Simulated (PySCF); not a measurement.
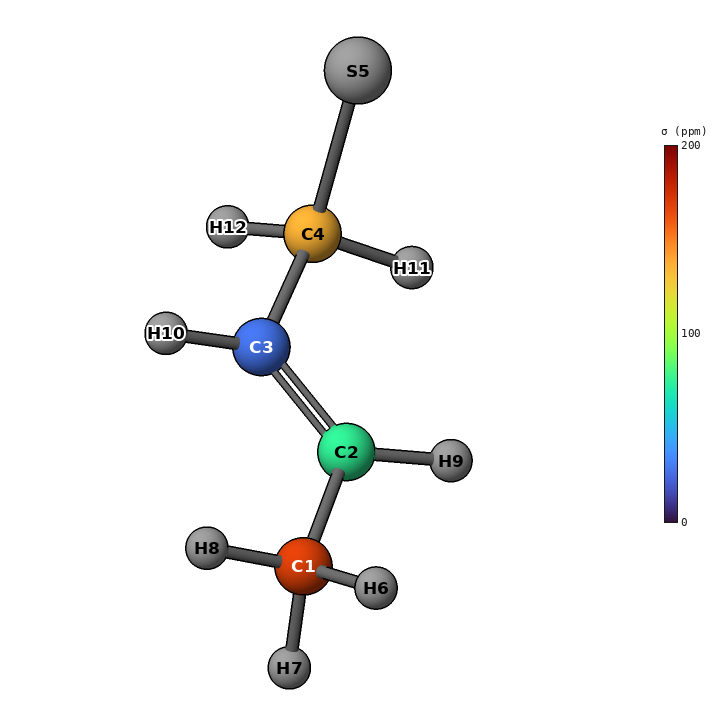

Atoms are coloured by their isotropic NMR shieldings (C only, the others grey). Charge −1, singlet. Geometry: a frame of a GFN2-xTB molecular-dynamics simulation, not a minimum. Method: GIAO PBE0/pcSseg-1 NMR shielding, non-relativistic, gas phase (PySCF 2.14.0).

### Which C atom is the most shielded (lowest chemical shift)?

C1 (167.5 ppm).

### Which C atom is the least shielded (highest chemical shift)?

C3 (28.5 ppm).

### How wide is the range of C shifts?

139.0 ppm.

List the isotropic NMR shieldings of the C atoms.

```
atom  σ (ppm)
  C1    167.5
  C2     75.3
  C3     28.5
  C4    135.7
```

Time and hardware: the PBE0/pcSseg-1 NMR shielding run behind this (12 atoms in its input) took 23 s on one thread (processor not recorded).
